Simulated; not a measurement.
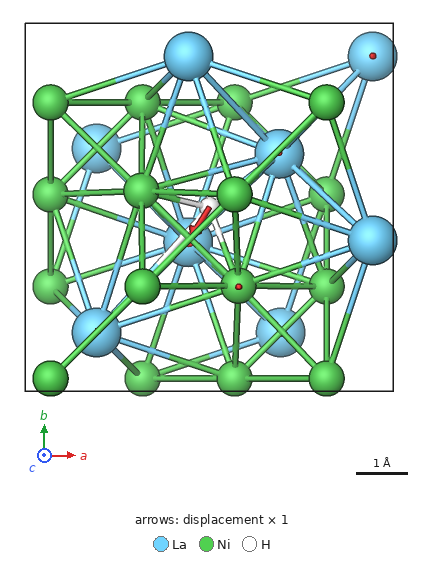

This is a relaxation of a defect cell of composition La8Ni16H. The starting structure is drawn; red arrows show the displacements, at their true length.

The picture is a ball-and-stick view of the cell of the calculation (origin shifted), seen along the c axis.

Atoms near the defect were shaken at random by about 0.05 Å in each direction, so part of the fall in energy undoes that.

Method: DFT PBEsol, scalar-relativistic, plane waves, PAW.

The input:
```yaml
crystal:
  lattice:
    - [7.2320938255, 0.0, 0.0]
    - [0.0, -7.2320938255, 0.0]
    - [0.0, 0.0, -7.2320938255]
  atoms:
    - { symbol: La, position: [0.7465402753, 0.7355362576, 0.7343391699] }
    - { symbol: La, position: [0.25, 0.25, 0.75] }
    - { symbol: La, position: [0.25, 0.75, 0.25] }
    - { symbol: La, position: [0.75, 0.25, 0.25] }
    - { symbol: La, position: [0.5, 0.0, 0.0] }
    - { symbol: La, position: [0.0, 0.5, 0.0] }
    - { symbol: La, position: [0.0, 0.0, 0.5] }
    - { symbol: La, position: [0.4989239376, 0.4951678345, 0.5017185022] }
    - { symbol: Ni, position: [0.125, 0.375, 0.375] }
    - { symbol: Ni, position: [0.625, 0.875, 0.375] }
    - { symbol: Ni, position: [0.6356718233, 0.3771845617, 0.8650193274] }
    - { symbol: Ni, position: [0.125, 0.875, 0.875] }
    - { symbol: Ni, position: [0.125, 0.125, 0.125] }
    - { symbol: Ni, position: [0.625, 0.625, 0.125] }
    - { symbol: Ni, position: [0.625, 0.125, 0.625] }
    - { symbol: Ni, position: [0.125, 0.625, 0.625] }
    - { symbol: Ni, position: [0.375, 0.375, 0.125] }
    - { symbol: Ni, position: [0.875, 0.875, 0.125] }
    - { symbol: Ni, position: [0.875, 0.375, 0.625] }
    - { symbol: Ni, position: [0.375, 0.875, 0.625] }
    - { symbol: Ni, position: [0.375, 0.125, 0.375] }
    - { symbol: Ni, position: [0.875, 0.625, 0.375] }
    - { symbol: Ni, position: [0.875, 0.125, 0.875] }
    - { symbol: Ni, position: [0.3716919643, 0.6347291626, 0.8721805222] }
    - { symbol: H, position: [0.5565757164, 0.5898482533, 0.7310875058] }
basis:
  ecutwfc: 420
  xc_grid: 2
kpoints:
  mp_grid: { grid: [3, 3, 3], shift: [0.0, 0.0, 0.0] }
hamiltonian:
  xc: pbesol
scf:
  occupations: { method: gaussian, width: 0.05 }
output:
  forces: true
  stress: false
  eigenvalues: true
  write_density: true
  write_potential: true
  elf: true
  volumetric_format: npy
relax:
  adjacent_minimum: "off"
  f_tol: 0.03
  max_steps: 40
```

Run as
```bash
dft run input.yaml --threads 8 --pin off --max-ram 14336MiB --backend cpu --events-out ev --progress --plain --runs-dir out
```

Question: Describe the change and its energy.

Answer: After 6 accepted moves (7 points after the start) the energy has fallen by 1.805 eV per cell of the calculation. Largest force component: 3.7 eV/Å at the start, 0.0092 eV/Å at the end. 1 step only repeated the SCF at the same geometry. H25 moves most: 0.80 Å along [−1 −2 1]. Largest moves by element: H 0.80 Å, La 0.31 Å, Ni 0.12 Å. The lattice vectors keep their values. Some distances before and after: La2–H25 3.313 → 2.478 Å, La1–H25 1.732 → 2.482 Å, La8–H25 1.842 → 2.258 Å, La8–Ni11 2.934 → 3.323 Å. Among the angles between lasting bonds that change: La1–H25–La8 114.7° → 85.3°, Ni11–H25–Ni24 94.8° → 122.6°, La1–H25–Ni24 119.7° → 92.1°.

Limits of the set-up: the periodic images lie only 7.2 Å apart, so the values are limited by the cell's size; an element that often carries a moment was run without spin polarisation.

The PBEsol relaxation behind this (25 atoms in its input) took 2.2 min of wall time on 8 threads of Intel Xeon 6975P-C (Granite Rapids), with a peak memory of 3.7 GiB. The host was shared with other jobs. The program was a development build.
